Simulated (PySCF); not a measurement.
## Electronic structure of HF (charge −1, doublet) in real space

```csv
atom,x (Å),y (Å),z (Å)
H,0.0000,0.0000,-0.9002
F,0.0000,0.0000,0.0478
```

Theory: PBE0/aug-cc-pVDZ(-PP), non-relativistic Hamiltonian with scalar-relativistic core potentials where named, at a bond length of 0.948 Å (PySCF 2.14.0).

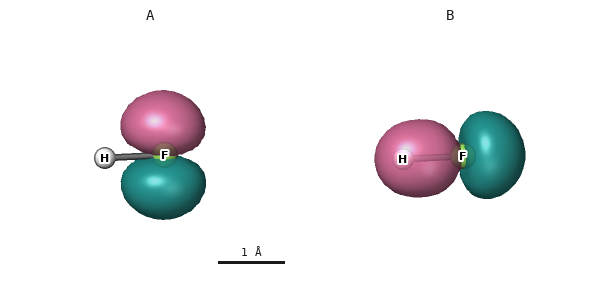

Figure 1. Two frontier β-spin orbitals, each drawn at the value that holds 80 % of its norm (teal and pink are the two phases), in no order; of a degenerate pair one member is drawn.

Question: Name the orbitals and rank them from lowest to highest energy.

Answer: Orbital B: σ, occupied in this spin, −9.90 eV; mainly on F (75 %).
Orbital A: π, occupied in this spin, −6.35 eV; mainly on F (100 %).

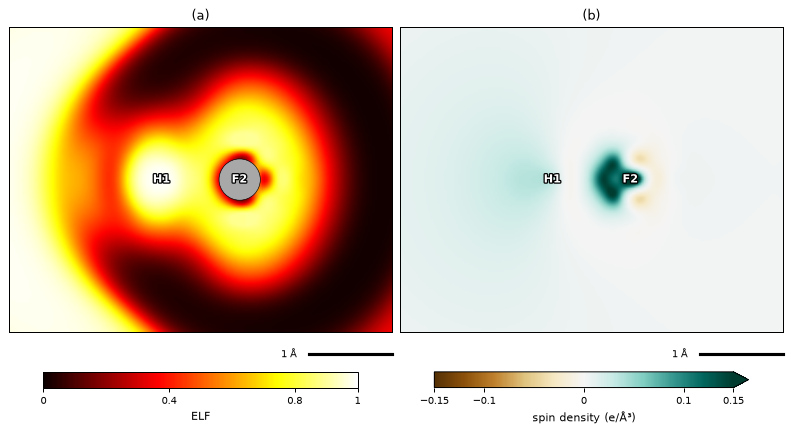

Figure 2. (a) electron localisation function; (b) spin density on a plane that holds the molecular axis. Grey discs cover the atomic cores in the ELF map.

Question: Interpret the plot.

Answer: The section cuts through H and F sites.
F–H (0.95 Å): the ELF climbs to about 1 towards the hydrogen, as it does in any bond to H: a covalent bond by its length.
The ELF also peaks beside F2, away from the bonds: non-bonding electrons, paired or unpaired.
The unpaired spin (1 electron) lies mostly on H1 (about 0.9) and F2 (about 0.1), in electrons by Hirshfeld's partition.
